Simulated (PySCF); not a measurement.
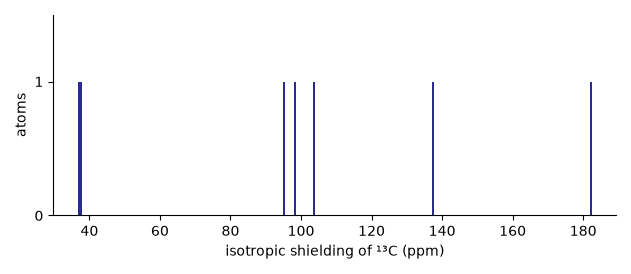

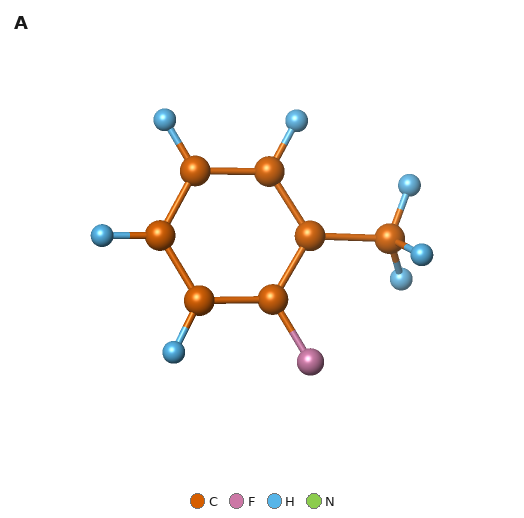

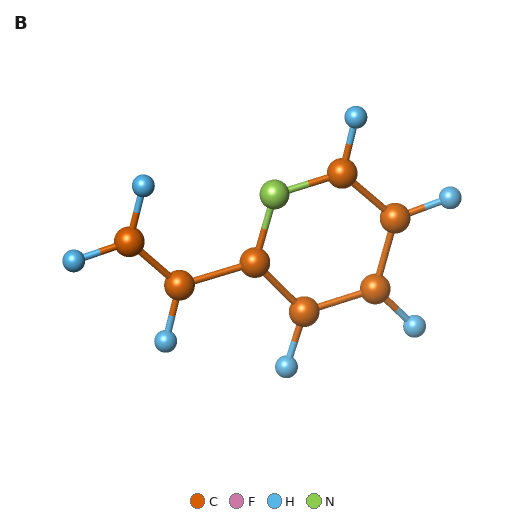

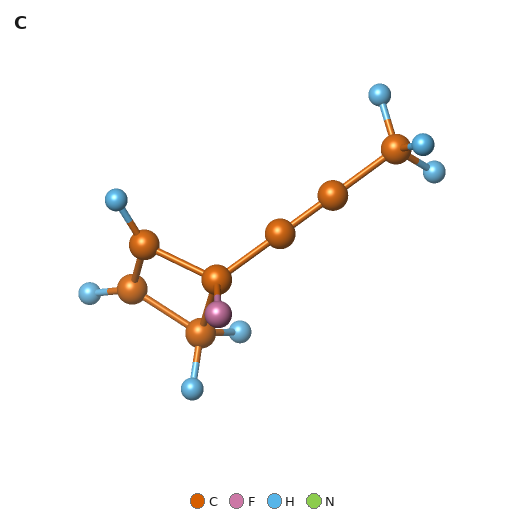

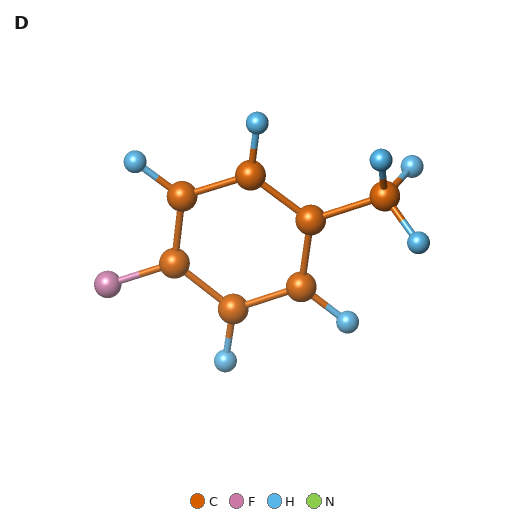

The sticks are computed shieldings of one of the molecules, for one fixed geometry (GFN2-xTB) with near-equal lines merged to their mean. Low shielding means a high chemical shift. Method: GIAO PBE0/pcSseg-1 NMR shielding, non-relativistic, gas phase (PySCF 2.14.0).

Question: Match the spectrum to a structure.

Answer: C, `CC#C[C@@]1(F)C=CC1`. Its 7 C atoms give lines at 37.0, 37.7, 95.1, 98.2, 103.8, 137.5, 182.1 ppm.

Run times: 4 timed runs behind this (PBE0/pcSseg-1 NMR shielding; inputs of 15 atoms) needed 14 to 22 s of wall time each, on one thread (processor not recorded).
